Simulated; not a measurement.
Molecular dynamics, with input and output: BSiSbH3OF (part 3 of 4)

The same run, continued: BSiSbH3OF; RKS B3LYP-D4/def2-SVP. It belongs to a series of runs on one base structure; here: dynamics from the highest image of the converged band.

Geometry of the input (Å):
```
F  -2.5624  -0.3986  1.0288
Sb -1.5501  0.8436  -0.0859
B  0.5310  0.8490  0.8339
Si 1.0895  -0.2152  -0.6277
O  -0.5793  -0.6403  -1.2475
H  1.0052  1.3239  1.8251
H  2.1510  -0.5115  -1.6229
H  0.0072  -1.3079  -0.1595
```

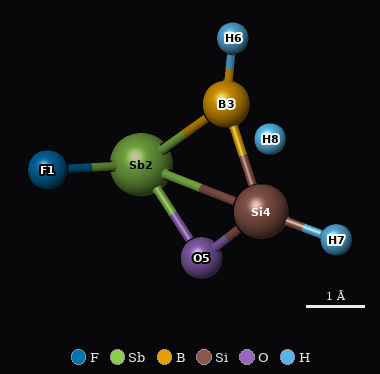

The geometry at step 57 of the log (ball-and-stick view, seen at a tilt; atoms are numbered from 1 in the order of the input).

```
Total energy: -19899.67447339 eV, -731.2995484133 hartree
Atom 0 at    -2.225968    -0.590478     0.896844 Å, force    -0.891137    -0.551013     0.622197 eV/Å
Atom 1 at    -1.547663     0.891378    -0.099459 Å, force     0.153016    -0.051038     0.299847 eV/Å
Atom 2 at     0.454549     0.706038     1.061335 Å, force     1.597506    -0.965182     1.996339 eV/Å
Atom 3 at     0.841479    -0.374515    -0.599209 Å, force     3.219118     1.177519     0.913291 eV/Å
Atom 4 at    -0.565275    -0.557320    -1.273963 Å, force    -2.151487    -0.018795    -2.015360 eV/Å
Atom 5 at     1.316035     1.416981     0.515268 Å, force    -0.016732     0.297988     0.495671 eV/Å
Atom 6 at     1.969661     0.267690    -1.600695 Å, force    -0.906929    -0.940446     0.666775 eV/Å
Atom 7 at     0.753545     0.316361     2.440819 Å, force    -1.003354     1.050967    -2.978760 eV/Å
Dipole moment:     0.049029     0.414666    -0.294227 e Å
```

Trajectory as extended XYZ (Å, eV, eV/Å), 54 of the 201 frames kept, from step=0 to step=200:
```
8
Properties=species:S:1:pos:R:3:forces:R:3 step=0 time_fs=0.0 energy=-19898.02681 temperature=300.0
F    -2.5624   -0.3986    1.0288    0.0074  -0.0017  -0.0008
Sb   -1.5501    0.8436   -0.0859   -0.0114   0.0102  -0.0019
B     0.5310    0.8490    0.8339    0.0041  -0.0110  -0.0044
Si    1.0895   -0.2152   -0.6277   -0.0102   0.0002   0.0031
O    -0.5793   -0.6403   -1.2475    0.0056   0.0001  -0.0014
H     1.0052    1.3239    1.8251   -0.0013   0.0013   0.0019
H     2.1510   -0.5115   -1.6229    0.0005  -0.0017  -0.0006
H     0.0072   -1.3079   -0.1595    0.0053   0.0027   0.0042
8
Properties=species:S:1:pos:R:3:forces:R:3 step=4 time_fs=2.0 energy=-19898.00779 temperature=275.7
F    -2.5629   -0.4052    1.0293    0.0768   0.1071  -0.0655
Sb   -1.5519    0.8474   -0.0848    0.0569  -0.3708  -0.1070
B     0.5321    0.8438    0.8232    0.0431   0.1610   0.3519
Si    1.0886   -0.2148   -0.6234    0.2360  -0.4619  -0.7762
O    -0.5686   -0.6569   -1.2562   -0.0977   0.3517   0.1089
H     1.0338    1.2959    1.8153   -0.0886   0.0087  -0.0403
H     2.1719   -0.5020   -1.6532   -0.3983   0.1053   0.4538
H     0.0294   -1.3252   -0.1315    0.1718   0.0988   0.0745
8
Properties=species:S:1:pos:R:3:forces:R:3 step=8 time_fs=4.0 energy=-19897.98202 temperature=242.7
F    -2.5633   -0.4116    1.0297    0.1416   0.2101  -0.1234
Sb   -1.5536    0.8512   -0.0837    0.1122  -0.7237  -0.2067
B     0.5333    0.8392    0.8138    0.0556   0.2964   0.6311
Si    1.0879   -0.2149   -0.6202    0.1881  -0.8244  -1.2798
O    -0.5582   -0.6726   -1.2646   -0.1902   0.7226   0.1704
H     1.0591    1.2682    1.8041   -0.1456   0.0392  -0.0242
H     2.1785   -0.4888   -1.6670   -0.5073   0.1275   0.6340
H     0.0581   -1.3389   -0.1004    0.3456   0.1523   0.1986
8
Properties=species:S:1:pos:R:3:forces:R:3 step=11 time_fs=5.5 energy=-19897.98382 temperature=245.0
F    -2.5634   -0.4161    1.0298    0.1860   0.2817  -0.1599
Sb   -1.5550    0.8538   -0.0829    0.1478  -0.9761  -0.2883
B     0.5344    0.8365    0.8081    0.0420   0.3603   0.7567
Si    1.0876   -0.2158   -0.6189   -0.0830  -1.0233  -1.4383
O    -0.5506   -0.6833   -1.2707   -0.2595   1.0400   0.1711
H     1.0745    1.2485    1.7951   -0.1559   0.0790   0.0431
H     2.1710   -0.4757   -1.6620   -0.3744   0.0890   0.5616
H     0.0880   -1.3455   -0.0723    0.4971   0.1494   0.3540
8
Properties=species:S:1:pos:R:3:forces:R:3 step=15 time_fs=7.5 energy=-19898.02508 temperature=298.3
F    -2.5632   -0.4216    1.0297    0.2391   0.3673  -0.1964
Sb   -1.5567    0.8571   -0.0819    0.1887  -1.3059  -0.4215
B     0.5359    0.8339    0.8030    0.0140   0.4114   0.8409
Si    1.0870   -0.2181   -0.6189   -0.7732  -1.2197  -1.3793
O    -0.5410   -0.6952   -1.2784   -0.3437   1.5411   0.1129
H     1.0899    1.2249    1.7850   -0.1398   0.1321   0.1708
H     2.1500   -0.4557   -1.6377    0.0650  -0.0197   0.2118
H     0.1453   -1.3496   -0.0221    0.7499   0.0934   0.6607
8
Properties=species:S:1:pos:R:3:forces:R:3 step=19 time_fs=9.5 energy=-19898.13833 temperature=444.9
F    -2.5625   -0.4263    1.0292    0.2832   0.4367  -0.2148
Sb   -1.5583    0.8599   -0.0811    0.2220  -1.6287  -0.5910
B     0.5375    0.8328    0.8008    0.0154   0.4618   0.9091
Si    1.0852   -0.2222   -0.6208   -1.7131  -1.4186  -1.1899
O    -0.5323   -0.7035   -1.2859   -0.3618   2.1172   0.0452
H     1.1000    1.2063    1.7813   -0.1283   0.1487   0.2613
H     2.1320   -0.4365   -1.6058    0.6284  -0.1428  -0.2521
H     0.2315   -1.3500    0.0537    1.0543   0.0256   1.0322
8
Properties=species:S:1:pos:R:3:forces:R:3 step=23 time_fs=11.5 energy=-19898.42644 temperature=816.6
F    -2.5613   -0.4302    1.0283    0.3111   0.4809  -0.2148
Sb   -1.5599    0.8623   -0.0805    0.2484  -1.9087  -0.7618
B     0.5391    0.8334    0.8019    0.0650   0.5228   0.9894
Si    1.0812   -0.2282   -0.6243   -2.4735  -1.7257  -1.2105
O    -0.5245   -0.7066   -1.2933   -0.1955   2.6471   0.1124
H     1.1051    1.1932    1.7872   -0.1478   0.1129   0.2503
H     2.1370   -0.4225   -1.5825    0.8773  -0.1891  -0.4278
H     0.3579   -1.3492    0.1686    1.3152   0.0598   1.2628
8
Properties=species:S:1:pos:R:3:forces:R:3 step=26 time_fs=13.0 energy=-19898.79392 temperature=1289.4
F    -2.5599   -0.4324    1.0273    0.3152   0.4949  -0.2112
Sb   -1.5610    0.8636   -0.0802    0.2635  -2.0411  -0.8256
B     0.5405    0.8350    0.8050    0.1134   0.5376   0.9965
Si    1.0760   -0.2342   -0.6280   -2.6443  -2.0283  -1.3536
O    -0.5189   -0.7048   -1.2986    0.0889   2.8687   0.3192
H     1.1052    1.1863    1.7980   -0.1699   0.0738   0.1789
H     2.1619   -0.4166   -1.5752    0.6581  -0.1500  -0.2317
H     0.4851   -1.3470    0.2856    1.3751   0.2443   1.1278
8
Properties=species:S:1:pos:R:3:forces:R:3 step=30 time_fs=15.0 energy=-19899.33178 temperature=1980.8
F    -2.5576   -0.4346    1.0256    0.2981   0.4915  -0.2199
Sb   -1.5624    0.8649   -0.0800    0.2745  -2.0610  -0.7522
B     0.5427    0.8388    0.8122    0.1531   0.4351   0.8465
Si    1.0660   -0.2447   -0.6346   -2.2265  -2.3395  -1.2198
O    -0.5111   -0.6965   -1.3050    0.5417   2.7723   0.7164
H     1.0996    1.1796    1.8179   -0.1714   0.0624   0.0518
H     2.2149   -0.4135   -1.5716    0.0130  -0.0656   0.2134
H     0.6998   -1.3344    0.4769    1.1175   0.7049   0.3639
8
Properties=species:S:1:pos:R:3:forces:R:3 step=34 time_fs=17.0 energy=-19899.63854 temperature=2375.7
F    -2.5546   -0.4357    1.0235    0.2608   0.4548  -0.2372
Sb   -1.5638    0.8655   -0.0800    0.2779  -1.9266  -0.5502
B     0.5454    0.8441    0.8224    0.1604   0.1790   0.5360
Si    1.0529   -0.2584   -0.6428   -1.2163  -2.1729  -0.5295
O    -0.5021   -0.6815   -1.3096    0.7962   2.3053   1.0186
H     1.0877    1.1755    1.8399   -0.1205   0.1291  -0.0379
H     2.2686   -0.4130   -1.5604   -0.5882  -0.0388   0.4930
H     0.9559   -1.2950    0.6811    0.4297   1.0702  -0.6928
8
Properties=species:S:1:pos:R:3:forces:R:3 step=38 time_fs=19.0 energy=-19899.61999 temperature=2352.5
F    -2.5511   -0.4360    1.0208    0.2032   0.3782  -0.2426
Sb   -1.5650    0.8655   -0.0802    0.2888  -1.7043  -0.3226
B     0.5487    0.8501    0.8345    0.1635  -0.1373   0.1447
Si    1.0382   -0.2750   -0.6517   -0.0482  -1.3756   0.2863
O    -0.4913   -0.6610   -1.3118    0.6917   1.6846   1.0639
H     1.0713    1.1765    1.8607   -0.0353   0.2481  -0.0592
H     2.3007   -0.4143   -1.5312   -0.8636  -0.0849   0.4771
H     1.2280   -1.2161    0.8601   -0.4000   0.9913  -1.3475
8
Properties=species:S:1:pos:R:3:forces:R:3 step=42 time_fs=21.0 energy=-19899.39195 temperature=2059.2
F    -2.5472   -0.4354    1.0177    0.1237   0.2679  -0.2297
Sb   -1.5662    0.8649   -0.0805    0.3142  -1.4387  -0.1163
B     0.5526    0.8555    0.8471    0.1867  -0.3998  -0.2336
Si    1.0234   -0.2934   -0.6602    0.9200  -0.3470   1.2666
O    -0.4789   -0.6364   -1.3116    0.2397   1.0331   0.8548
H     1.0535    1.1870    1.8793    0.0398   0.3611  -0.0619
H     2.3010   -0.4190   -1.4846   -0.7302  -0.1802   0.1875
H     1.4852   -1.0996    0.9882   -1.0938   0.7036  -1.6673
8
Properties=species:S:1:pos:R:3:forces:R:3 step=45 time_fs=22.5 energy=-19899.15286 temperature=1751.3
F    -2.5441   -0.4347    1.0151    0.0510   0.1690  -0.2084
Sb   -1.5670    0.8642   -0.0808    0.3432  -1.2293   0.0168
B     0.5559    0.8588    0.8561    0.2318  -0.5141  -0.4526
Si    1.0131   -0.3077   -0.6655    1.4152   0.4908   1.9952
O    -0.4691   -0.6163   -1.3100   -0.2862   0.5562   0.5721
H     1.0409    1.2036    1.8916    0.0653   0.4085  -0.0985
H     2.2828   -0.4268   -1.4445   -0.3620  -0.2718  -0.1707
H     1.6523   -0.9942    1.0434   -1.4583   0.3907  -1.6540
8
Properties=species:S:1:pos:R:3:forces:R:3 step=49 time_fs=24.5 energy=-19898.81470 temperature=1315.8
F    -2.5399   -0.4334    1.0112   -0.0596   0.0231  -0.1684
Sb   -1.5680    0.8629   -0.0811    0.4139  -0.9640   0.1668
B     0.5612    0.8615    0.8666    0.3344  -0.5335  -0.6354
Si    1.0010   -0.3260   -0.6701    1.8506   1.5456   2.8823
O    -0.4568   -0.5883   -1.3067   -1.1392  -0.0321   0.1031
H     1.0263    1.2394    1.9044    0.0561   0.3994  -0.2150
H     2.2487   -0.4467   -1.3982    0.3108  -0.4001  -0.6927
H     1.8255   -0.8417    1.0625   -1.7669  -0.0383  -1.4408
8
Properties=species:S:1:pos:R:3:forces:R:3 step=53 time_fs=26.5 energy=-19898.55160 temperature=977.2
F    -2.5358   -0.4320    1.0070   -0.1798  -0.1294  -0.1203
Sb   -1.5688    0.8613   -0.0814    0.5410  -0.7391   0.2910
B     0.5676    0.8623    0.8749    0.4660  -0.4150  -0.7489
Si    0.9915   -0.3421   -0.6707    2.4241   2.4062   3.3782
O    -0.4473   -0.5604   -1.3033   -1.9894  -0.5302  -0.3692
H     1.0138    1.2903    1.9089    0.0306   0.3130  -0.3581
H     2.2254   -0.4819   -1.3777    0.6607  -0.4853  -0.9507
H     1.9315   -0.6905    1.0267   -1.9533  -0.4202  -1.1220
8
Properties=species:S:1:pos:R:3:forces:R:3 step=57 time_fs=28.5 energy=-19898.46670 temperature=867.6
F    -2.5321   -0.4309    1.0025   -0.3008  -0.2765  -0.0683
Sb   -1.5695    0.8595   -0.0816    0.7460  -0.5718   0.3925
B     0.5757    0.8617    0.8805    0.5899  -0.1978  -0.8832
Si    0.9854   -0.3550   -0.6668    3.2978   2.9695   3.1476
O    -0.4426   -0.5338   -1.3006   -2.5943  -0.9048  -0.7289
H     1.0025    1.3530    1.8998    0.0317   0.1740  -0.4401
H     2.2251   -0.5352   -1.3920    0.2809  -0.4546  -0.7197
H     1.9629   -0.5552    0.9482   -2.0513  -0.7381  -0.6998
8
Properties=species:S:1:pos:R:3:forces:R:3 step=60 time_fs=30.0 energy=-19898.51082 temperature=924.2
F    -2.5297   -0.4305    0.9991   -0.3818  -0.3735  -0.0267
Sb   -1.5699    0.8580   -0.0817    0.9567  -0.4832   0.4455
B     0.5831    0.8607    0.8826    0.6505  -0.0006  -1.0196
Si    0.9837   -0.3621   -0.6611    3.7282   3.1590   2.4550
O    -0.4430   -0.5152   -1.2998   -2.7609  -1.0898  -0.8709
H     0.9949    1.4047    1.8822    0.0631   0.0493  -0.4259
H     2.2327   -0.5867   -1.4212   -0.2526  -0.3452  -0.3391
H     1.9352   -0.4716    0.8711   -2.0031  -0.9160  -0.2182
8
Properties=species:S:1:pos:R:3:forces:R:3 step=64 time_fs=32.0 energy=-19898.65983 temperature=1115.3
F    -2.5272   -0.4305    0.9944   -0.4520  -0.4701   0.0389
Sb   -1.5701    0.8559   -0.0817    1.3003  -0.3940   0.4510
B     0.5950    0.8595    0.8823    0.6174   0.2503  -1.2164
Si    0.9859   -0.3677   -0.6506    3.4568   3.0832   1.1104
O    -0.4494   -0.4927   -1.3005   -2.5423  -1.1920  -0.8613
H     0.9871    1.4747    1.8448    0.1489  -0.1319  -0.3070
H     2.2329   -0.6662   -1.4700   -0.7909  -0.1422   0.1817
H     1.8317   -0.3908    0.7627   -1.7383  -1.0032   0.6027
8
Properties=species:S:1:pos:R:3:forces:R:3 step=68 time_fs=34.0 energy=-19898.76190 temperature=1246.4
F    -2.5256   -0.4315    0.9899   -0.4596  -0.5288   0.1228
Sb   -1.5698    0.8536   -0.0815    1.5869  -0.2722   0.3610
B     0.6091    0.8591    0.8776    0.3466   0.4324  -1.3831
Si    0.9927   -0.3691   -0.6387    1.7664   2.7628  -1.3546
O    -0.4618   -0.4731   -1.3032   -1.9010  -1.1545  -0.6404
H     0.9852    1.5397    1.7959    0.2793  -0.2996  -0.1285
H     2.2041   -0.7512   -1.5122   -0.9009   0.0235   0.5730
H     1.6640   -0.3481    0.6806   -0.7177  -0.9637   2.4498
8
Properties=species:S:1:pos:R:3:forces:R:3 step=72 time_fs=36.0 energy=-19898.88857 temperature=1413.5
F    -2.5249   -0.4336    0.9856   -0.4225  -0.5742   0.2143
Sb   -1.5691    0.8513   -0.0812    1.6429  -0.0440   0.2322
B     0.6243    0.8603    0.8679   -0.0559   0.4963  -1.4956
Si    1.0019   -0.3667   -0.6286   -0.0099   2.6420  -3.4619
O    -0.4787   -0.4562   -1.3074   -1.0318  -1.1025  -0.2980
H     0.9939    1.5935    1.7420    0.3979  -0.3869   0.0224
H     2.1421   -0.8359   -1.5331   -0.5887   0.0082   0.7625
H     1.4684   -0.3426    0.6923    0.0681  -1.0389   4.0242
8
Properties=species:S:1:pos:R:3:forces:R:3 step=75 time_fs=37.5 energy=-19899.32991 temperature=1980.0
F    -2.5249   -0.4359    0.9826   -0.3783  -0.6069   0.2762
Sb   -1.5683    0.8495   -0.0809    1.5120   0.2074   0.1546
B     0.6357    0.8623    0.8573   -0.2332   0.4071  -1.4792
Si    1.0089   -0.3625   -0.6239   -0.6587   2.9264  -2.7802
O    -0.4932   -0.4454   -1.3111   -0.3231  -1.1234  -0.0310
H     1.0102    1.6243    1.7017    0.4284  -0.3682   0.0645
H     2.0803   -0.8994   -1.5302   -0.1449  -0.2162   0.6875
H     1.3209   -0.3645    0.7962   -0.2021  -1.2262   3.1075
8
Properties=species:S:1:pos:R:3:forces:R:3 step=79 time_fs=39.5 energy=-19900.02096 temperature=2868.0
F    -2.5257   -0.4401    0.9792   -0.2854  -0.6237   0.3359
Sb   -1.5667    0.8472   -0.0805    1.1569   0.5848   0.0634
B     0.6503    0.8660    0.8385   -0.0829  -0.3436  -0.9711
Si    1.0174   -0.3534   -0.6208   -1.5331   2.9976  -0.9687
O    -0.5130   -0.4332   -1.3161    0.6193  -1.1119   0.2753
H     1.0460    1.6536    1.6499    0.3954  -0.2567  -0.0027
H     1.9948   -0.9928   -1.5049    0.4425  -0.6443   0.2733
H     1.1156   -0.4329    1.0312   -0.7127  -0.6021   0.9946
8
Properties=species:S:1:pos:R:3:forces:R:3 step=83 time_fs=41.5 energy=-19900.28565 temperature=3208.6
F    -2.5270   -0.4456    0.9764   -0.1480  -0.5911   0.3632
Sb   -1.5648    0.8451   -0.0801    0.7353   0.9184  -0.0375
B     0.6645    0.8684    0.8166   -0.1107  -1.2858   0.4201
Si    1.0238   -0.3403   -0.6191   -2.1736   1.8090  -0.6330
O    -0.5313   -0.4237   -1.3204    1.3946  -0.9127   0.4324
H     1.0968    1.6729    1.5978    0.3013  -0.1827  -0.1373
H     1.9249   -1.1095   -1.4685    0.5912  -0.6348   0.0213
H     0.8850   -0.5209    1.3063   -0.5902   0.8796  -0.4292
8
Properties=species:S:1:pos:R:3:forces:R:3 step=87 time_fs=43.5 energy=-19900.02836 temperature=2878.7
F    -2.5286   -0.4522    0.9744   -0.0093  -0.5293   0.3520
Sb   -1.5626    0.8433   -0.0797    0.3606   1.1866  -0.0599
B     0.6782    0.8663    0.7962   -0.5444  -1.4610   1.9482
Si    1.0273   -0.3247   -0.6184   -2.2400  -0.0852  -1.1603
O    -0.5463   -0.4165   -1.3237    1.9343  -0.7186   0.4500
H     1.1590    1.6849    1.5405    0.1668  -0.1962  -0.2265
H     1.8762   -1.2487   -1.4299    0.2813  -0.0436   0.2320
H     0.6332   -0.5762    1.5647    0.0505   1.8474  -1.5355
8
Properties=species:S:1:pos:R:3:forces:R:3 step=91 time_fs=45.5 energy=-19899.51608 temperature=2219.9
F    -2.5302   -0.4599    0.9731    0.1087  -0.4533   0.3100
Sb   -1.5603    0.8419   -0.0793    0.1270   1.3638  -0.0146
B     0.6899    0.8593    0.7827   -1.0269  -0.9389   2.8870
Si    1.0278   -0.3093   -0.6193   -2.1239  -1.8116  -1.9118
O    -0.5567   -0.4109   -1.3259    2.2566  -0.6242   0.3884
H     1.2276    1.6895    1.4750    0.0338  -0.2017  -0.1943
H     1.8382   -1.3891   -1.3823   -0.0623   0.7079   0.4921
H     0.3833   -0.5635    1.7667    0.6870   1.9579  -1.9567
8
Properties=species:S:1:pos:R:3:forces:R:3 step=94 time_fs=47.0 energy=-19899.18342 temperature=1791.8
F    -2.5313   -0.4663    0.9725    0.1873  -0.3913   0.2675
Sb   -1.5586    0.8411   -0.0790   -0.0105   1.4690   0.0388
B     0.6964    0.8517    0.7790   -1.3316  -0.5439   3.2376
Si    1.0262   -0.2992   -0.6216   -2.0699  -2.7298  -2.2306
O    -0.5610   -0.4078   -1.3269    2.3735  -0.6037   0.3139
H     1.2802    1.6878    1.4209   -0.0429  -0.1570  -0.0935
H     1.8090   -1.4783   -1.3349   -0.1758   1.1168   0.5316
H     0.2117   -0.5051    1.8699    1.0698   1.8399  -2.0652
8
Properties=species:S:1:pos:R:3:forces:R:3 step=98 time_fs=49.0 energy=-19898.97614 temperature=1525.0
F    -2.5324   -0.4755    0.9722    0.2868  -0.3071   0.2063
Sb   -1.5562    0.8404   -0.0787   -0.1782   1.6015   0.0859
B     0.7008    0.8399    0.7843   -1.6698  -0.2355   3.3627
Si    1.0216   -0.2891   -0.6274   -2.0786  -3.3542  -2.1912
O    -0.5617   -0.4049   -1.3277    2.3797  -0.6187   0.1962
H     1.3487    1.6808    1.3462   -0.1260  -0.0548   0.0771
H     1.7645   -1.5595   -1.2545   -0.1357   1.3557   0.3766
H     0.0199   -0.3663    1.9384    1.5218   1.6131  -2.1136
8
Properties=species:S:1:pos:R:3:forces:R:3 step=102 time_fs=51.0 energy=-19899.11357 temperature=1701.9
F    -2.5329   -0.4853    0.9723    0.3912  -0.2217   0.1465
Sb   -1.5540    0.8403   -0.0782   -0.3739   1.7461   0.0419
B     0.6993    0.8272    0.8015   -1.8953  -0.1416   3.2005
Si    1.0141   -0.2835   -0.6361   -2.1456  -3.2733  -1.5992
O    -0.5566   -0.4034   -1.3280    2.1959  -0.6664   0.0709
H     1.4122    1.6715    1.2744   -0.2483   0.0150   0.2026
H     1.7153   -1.5899   -1.1603    0.0956   1.2151   0.0358
H    -0.1136   -0.1658    1.9261    1.9805   1.3268  -2.0990
8
Properties=species:S:1:pos:R:3:forces:R:3 step=106 time_fs=53.0 energy=-19899.53992 temperature=2249.4
F    -2.5326   -0.4956    0.9728    0.5237  -0.1170   0.0847
Sb   -1.5518    0.8407   -0.0778   -0.6873   1.8827  -0.1883
B     0.6912    0.8141    0.8300   -1.7161   0.0554   2.5449
Si    1.0037   -0.2824   -0.6470   -2.2013  -2.4484  -0.5066
O    -0.5464   -0.4036   -1.3281    1.7386  -0.7244  -0.0556
H     1.4660    1.6626    1.2100   -0.4497   0.0123   0.2486
H     1.6704   -1.5751   -1.0651    0.5329   0.6244  -0.4356
H    -0.1715    0.0847    1.8343    2.2590   0.7150  -1.6922
8
Properties=species:S:1:pos:R:3:forces:R:3 step=109 time_fs=54.5 energy=-19899.79545 temperature=2572.4
F    -2.5317   -0.5035    0.9732    0.6562  -0.0059   0.0298
Sb   -1.5503    0.8414   -0.0775   -1.0339   1.9082  -0.4812
B     0.6810    0.8043    0.8575   -0.7488   0.5910   1.2231
Si    0.9939   -0.2838   -0.6557   -2.1317  -1.4647   0.5074
O    -0.5359   -0.4049   -1.3282    1.1613  -0.7475  -0.1758
H     1.4955    1.6563    1.1679   -0.5990   0.0050   0.2491
H     1.6493   -1.5473   -1.0036    0.9551  -0.0482  -0.7838
H    -0.1594    0.2915    1.7226    1.7408  -0.2379  -0.5686
```

Cost: the B3LYP-D4/def2-SVP dynamics run behind this (8 atoms in its input) took 4.2 min (wall time) on 2 threads of AMD EPYC 9R45 (Zen 5), with a peak memory of 0.25 GiB. Command: `dft run input.yaml --threads 2 --pin off --max-ram 3072MiB --backend cpu --events-out ev --progress --plain --runs-dir out`. The host was shared, and the program was a development build.
